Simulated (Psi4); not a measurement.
# PN: single-point calculation

PN (phosphorous nitride), SMILES N#P, computed with mPWPW/aug-cc-pVTZ, RKS, dispersion D4 (Psi4 1.11).

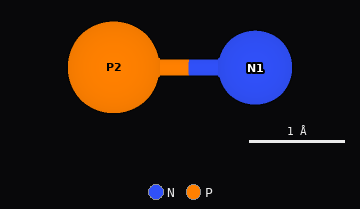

**Figure 1.** The structure as given in the input (ball-and-stick view, seen on its broad side; atoms are numbered from 1 in the order of the input).

### The input (job.py)
```python
import psi4

psi4.set_memory('1600 MB')
psi4.set_num_threads(1)
psi4.set_output_file('run.log', False)

with open('np.xyz') as f:
    atoms = ''.join(f.readlines()[2:])
geom = psi4.geometry('0 1\n' + atoms + '')

psi4.set_options(dict(basis='aug-cc-pVTZ'))

energy_value = psi4.energy('mpwpw-d4')
print(f'total energy {energy_value:.8f} hartree = {energy_value * 27.211386:.5f} eV')
```

### File np.xyz
```
2
NP
N      0.000000     0.000000     0.000000
P      0.000000     0.000000     1.490866
```

Machine: 1 thread of INTEL XEON PLATINUM @ 2.10GHz (Emerald Rapids), 24 GiB of memory available, shared host.

Command:
```bash
python job.py
```

### What the program printed
```
h
    h
    h

    -----------------------------------------------------------------------

    Memory:     1.5 GiB
    Threads:    1
                ecpint, einsums, f̶o̶r̶t̶e̶, gauxc, gcp, g̶d̶m̶a̶, geometric, g̶p̶u̶_̶d̶f̶c̶c̶,
                i̶n̶t̶e̶g̶r̶a̶t̶o̶r̶x̶x̶, i̶p̶i̶, libefp, m̶d̶i̶, m̶p̶2̶d̶, m̶r̶c̶c̶, ooo,
                o̶p̶e̶n̶f̶e̶r̶m̶i̶o̶n̶p̶s̶i̶4̶, pcmsolver, p̶s̶i̶4̶f̶o̶c̶k̶c̶i̶, p̶s̶i̶x̶a̶s̶,
                p̶y̶e̶i̶n̶s̶u̶m̶s̶, r̶e̶s̶p̶, s̶i̶m̶i̶n̶t̶, s̶n̶s̶m̶p̶2̶,
                v̶2̶r̶d̶m̶_̶c̶a̶s̶s̶c̶f̶

   => Loading Basis Set <=

    Name: AUG-CC-PVTZ
    Role: ORBITAL
    Keyword: BASIS

   => MPWPW-D4(BJ,EEQ)ATM: Empirical Dispersion <=

        a1 =       0.345267
        a2 =       4.846207
       alp =      16.000000
        s6 =       1.000000
        s8 =       1.825968
        s9 =       1.000000
        ga =       3.000000
        gc =       2.000000
        wf =       6.000000

         ---------------------------------------------------------
                                   SCF
                              RKS Reference
                        1 Threads,   1525 MiB Core
         ---------------------------------------------------------

  ==> Geometry <==

    Molecular point group: c2v
    Full point group: C_inf_v

    Geometry (in Angstrom), charge = 0, multiplicity = 1:

       Center              X                  Y                   Z               Mass
    ------------   -----------------  -----------------  -----------------  -----------------
         N            0.000000000000     0.000000000000    -1.026700247492    14.003074004430
         P            0.000000000000     0.000000000000     0.464165752508    30.973761998420

  Running in c2v symmetry.

  Rotational constants: A = ************  B =      0.78649  C =      0.78649 [cm^-1]
  Rotational constants: A = ************  B =  23578.24836  C =  23578.24836 [MHz]
  Nuclear repulsion =   37.269350243650337

  Charge       = 0
  Multiplicity = 1
  Electrons    = 22
  Nalpha       = 11
  Nbeta        = 11

  ==> Algorithm <==

  SCF Algorithm Type is DF.
  DIIS enabled.
  MOM disabled.
  Fractional occupation disabled.
  Guess Type is SAD.
  Energy threshold   = 1.00e-06
  Density threshold  = 1.00e-06
  Integral threshold = 1.00e-12

  ==> Primary Basis <==

  Basis Set: AUG-CC-PVTZ
    Blend: AUG-CC-PVTZ
    Number of shells: 30
    Number of basis functions: 96
    Number of Cartesian functions: 114
    Spherical Harmonics?: true
    Max angular momentum: 3

  ==> DFT Potential <==

   => LibXC <=

    Version 7.1.2

   => Composite Functional: MPWPW-D4BJEEQATM <=

    mPWPW GGA Exchange-Correlation Functional

    Deriv               =              1
    GGA                 =           TRUE
    Meta                =          FALSE

    Exchange Hybrid     =          FALSE
    MP2 Hybrid          =          FALSE

   => Exchange Functionals <=

    1.0000   XC_GGA_X_MPW91

   => Correlation Functionals <=

    1.0000    XC_GGA_C_PW91

   => LibXC Density Thresholds  <==

    XC_GGA_C_PW91:  1.00E-12
    XC_GGA_X_MPW91:  1.00E-15

   => Molecular Quadrature <=

    Radial Scheme          =       TREUTLER
    Pruning Scheme         =           NONE
    Nuclear Scheme         =       TREUTLER

    Blocking Scheme        =         OCTREE
    BS radius alpha        =              1
    Pruning alpha          =              1
    Radial Points          =             75
    Spherical Points       =            302
    Total Points           =          44359
    Total Blocks           =            410
    Max Points             =            256
    Max Functions          =             96
    Weights Tolerance      =       1.00E-15

   => Loading Basis Set <=

    Name: (AUG-CC-PVTZ AUX)
    Role: JKFIT
    Keyword: DF_BASIS_SCF

  ==> Integral Setup <==

  DFHelper Memory: AOs need 0.020 GiB; user supplied 1.000 GiB.
  SCF_SUBTYPE=INCORE selected. In-core MEM_DF algorithm will be used.
  Using in-core AOs.

  ==> MemDFJK: Density-Fitted J/K Matrices <==

    J tasked:                   Yes
    K tasked:                    No
    wK tasked:                   No
    Memory [MiB]:              1023
    Algorithm:                 Core
    Schwarz Cutoff:           1E-12
    Mask sparsity (%):       0.0000
    Fitting Condition:        1E-10

   => Auxiliary Basis Set <=

  Basis Set: (AUG-CC-PVTZ AUX)
    Blend: AUG-CC-PVTZ-JKFIT
    Number of shells: 72
    Number of basis functions: 250
    Number of Cartesian functions: 311
    Spherical Harmonics?: true
    Max angular momentum: 4

  Cached 100.0% of DFT collocation blocks in 0.118 [GiB].

  Minimum eigenvalue in the overlap matrix is 3.3368609622E-04.
  Reciprocal condition number of the overlap matrix is 6.6820107777E-05.
    Using symmetric orthogonalization.

  ==> Pre-Iterations <==

  SCF Guess: Superposition of Atomic Densities via on-the-fly atomic UHF (no occupation information).

   -------------------------
    Irrep   Nso     Nmo
   -------------------------
     A1        40      40
     A2        10      10
     B1        23      23
     B2        23      23
   -------------------------
    Total      96      96
   -------------------------

  ==> Iterations <==

                           Total Energy        Delta E     RMS |[F,P]|

   @DF-RKS iter SAD:  -395.70611377474989   -3.95706e+02   0.00000e+00
   @DF-RKS iter   1:  -395.54336543278066    1.62748e-01   2.10831e-02 DIIS/ADIIS
   @DF-RKS iter   2:  -389.82831798997881    5.71505e+00   4.24958e-02 DIIS/ADIIS
   @DF-RKS iter   3:  -396.08119312147340   -6.25288e+00   5.55659e-03 DIIS/ADIIS
   @DF-RKS iter   4:  -396.11143351445855   -3.02404e-02   1.42090e-03 DIIS/ADIIS
   @DF-RKS iter   5:  -396.11310760513169   -1.67409e-03   1.30143e-03 DIIS/ADIIS
   @DF-RKS iter   6:  -396.11499287231175   -1.88527e-03   6.00357e-04 DIIS/ADIIS
   @DF-RKS iter   7:  -396.11544166059349   -4.48788e-04   1.82188e-04 DIIS/ADIIS
   @DF-RKS iter   8:  -396.11548619436019   -4.45338e-05   2.80105e-05 DIIS
   @DF-RKS iter   9:  -396.11548727760493   -1.08324e-06   9.83509e-07 DIIS
   @DF-RKS iter  10:  -396.11548727880211   -1.19718e-09   6.26428e-08 DIIS
  Energy and wave function converged.

  ==> Post-Iterations <==

   Electrons on quadrature grid:
      Ntotal   =   21.9999991129 ; deviation = -8.871e-07

    Orbital Energies [Eh]
    ---------------------

    Doubly Occupied:

       1A1   -76.418065     2A1   -14.038675     3A1    -6.361395
       1B1    -4.583229     1B2    -4.583229     4A1    -4.577368
       5A1    -0.781704     6A1    -0.452390     2B1    -0.307976
       2B2    -0.307976     7A1    -0.286976

    Virtual:

       3B1    -0.124791     3B2    -0.124791     8A1    -0.008908
       9A1     0.004171     4B1     0.031245     4B2     0.031245
      10A1     0.061878    11A1     0.094359     1A2     0.094359
       5B1     0.101530     5B2     0.101530    12A1     0.105102
       6B1     0.188466     6B2     0.188466    13A1     0.200932
      14A1     0.257929     7B1     0.324253     7B2     0.324253
      15A1     0.354233    16A1     0.359563     2A2     0.359563
      17A1     0.392573     8B1     0.408309     8B2     0.408309
       3A2     0.408310    18A1     0.408310     9B2     0.487254
       9B1     0.487254    10B1     0.542708    10B2     0.542708
      19A1     0.571701     4A2     0.622235    20A1     0.622235
      11B1     0.644469    11B2     0.644469    21A1     0.650459
      22A1     0.812248    12B1     0.839415    12B2     0.839415
      23A1     1.017272    24A1     1.200660    25A1     1.258478
       5A2     1.258480    26A1     1.322853     6A2     1.322854
      13B1     1.323564    13B2     1.323564    14B1     1.383298
      14B2     1.383298    27A1     1.395514    15B2     1.399917
      15B1     1.399917    28A1     1.528581     7A2     1.528581
      16B1     1.555577    16B2     1.555577    29A1     1.632391
      17B1     1.742579    17B2     1.742579    30A1     1.814223
       8A2     1.814224    18B1     1.936815    18B2     1.936815
      31A1     1.958571    32A1     2.033331    19B1     2.356856
      19B2     2.356856    33A1     2.922985    20B2     3.133964
      20B1     3.133964    34A1     3.468301    21B1     4.455131
      21B2     4.455131    35A1     4.550194     9A2     4.550201
      36A1     4.617927    10A2     4.617956    22B1     4.647410
      22B2     4.647410    37A1     4.663176    38A1     4.874905
      23B2     4.929681    23B1     4.929681    39A1     5.855843
      40A1     8.264656

    Final Occupation by Irrep:
             A1    A2    B1    B2
    DOCC [     7,    0,    2,    2 ]
    NA   [     7,    0,    2,    2 ]
    NB   [     7,    0,    2,    2 ]

  @DF-RKS Final Energy:  -396.11548727880211

   => Energetics <=

    Nuclear Repulsion Energy =             37.2693502436503366
    One-Electron Energy =                -620.0104725358945643
    Two-Electron Energy =                 216.6701736496518436
    DFT Exchange-Correlation Energy =     -30.0431480589561524
    Empirical Dispersion Energy =          -0.0013905772535774
    VV10 Nonlocal Energy =                  0.0000000000000000
    Total Energy =                       -396.1154872788021066

Computation Completed

Properties will be evaluated at   0.000000,   0.000000,   0.000000 [a0]

Properties computed using the SCF density matrix

 Multipole Moments:

 ------------------------------------------------------------------------------------
     Multipole            Electronic (a.u.)      Nuclear  (a.u.)        Total (a.u.)
 ------------------------------------------------------------------------------------

 L = 1.  Multiply by 2.5417464519 to convert [e a0] to [Debye]
 Dipole X            :          0.0000000            0.0000000            0.0000000
 Dipole Y            :          0.0000000            0.0000000            0.0000000
 Dipole Z            :          1.4770678           -0.4240837            1.0529840
 Magnitude           :                                                    1.0529840

 ------------------------------------------------------------------------------------

	total time  =          4 seconds =       0.07 minutes
```

### Standard output
```
total energy -396.11548728 hartree = -10778.85142 eV
```

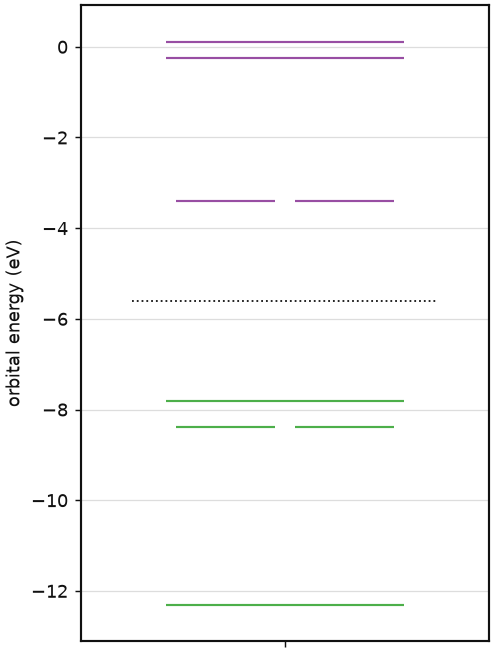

**Figure 2.** Orbital energies near the frontier; the dotted line parts filled from empty levels, and levels within 0.02 eV of each other stand side by side. Highest filled −7.81 eV, lowest empty −3.40 eV, 4.41 eV apart.

### Key numbers

- outcome: converged
- total energy: −396.115487 hartree
- dispersion energy: −0.001391 hartree
- basis functions: 96
- HOMO: −7.81 eV
- LUMO: −3.40 eV
- dipole moment: 2.68 D
- wall time: 4.8 s
- peak memory: 0.44 GiB
